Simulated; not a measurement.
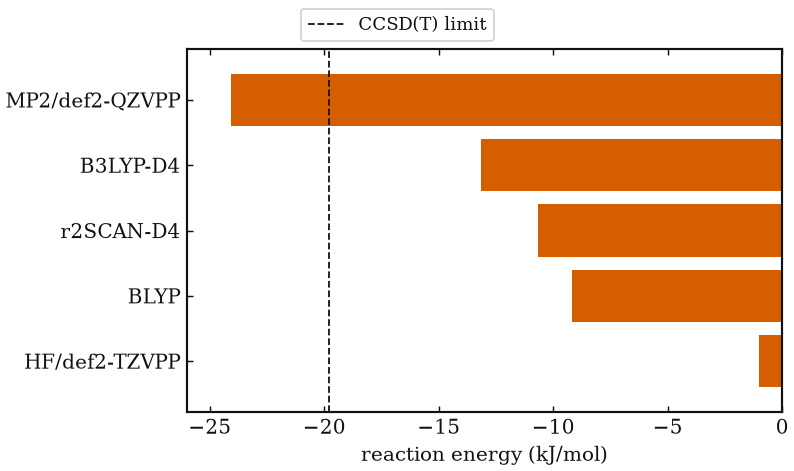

Electronic reaction energy of C₂H₂Cl₂F₂ (FC(F)C(Cl)Cl) + HI (I) → C₂H₂ClF₂I (FC(F)C(Cl)I) + HCl (Cl) (SMILES in brackets) at several levels (functionals in def2-TZVPP unless a basis is named), isolated molecules at PBE0-D4 triple-zeta geometries, minima by their frequencies, no zero-point or thermal terms. The line is frozen-core CCSD(T) at the basis limit (MP2 extrapolated from triple and quadruple zeta, plus CCSD(T) less MP2 in a smaller set). No dispersion term is added to BLYP. The distance of MP2/def2-QZVPP to the limit includes basis error. Core potentials past Kr. The limit lies 4.7 kJ/mol from CCSD(T)/def2-TZVPP, so the line itself is uncertain by a part of that.

### Which level comes closest to the line (CCSD(T) limit), and which misses most?

Closest MP2/def2-QZVPP (−24.1 kJ/mol), against −19.8 kJ/mol; farthest HF/def2-TZVPP (−1.0 kJ/mol).

### What do zero-point energy and temperature add?

Zero-point change 1.0 kJ/mol; at 298.15 K and 1 bar the CCSD(T) limit plus thermal terms gives an enthalpy of reaction of −17.8 and a free energy of −17.8 kJ/mol (harmonic PBE0-D4 modes, ideal gas).

Note: outer-core shells are correlated without core-valence functions, which makes the correlated values less sure; spin-orbit coupling is left out, and with I it can shift these values; one conformer of each flexible molecule.
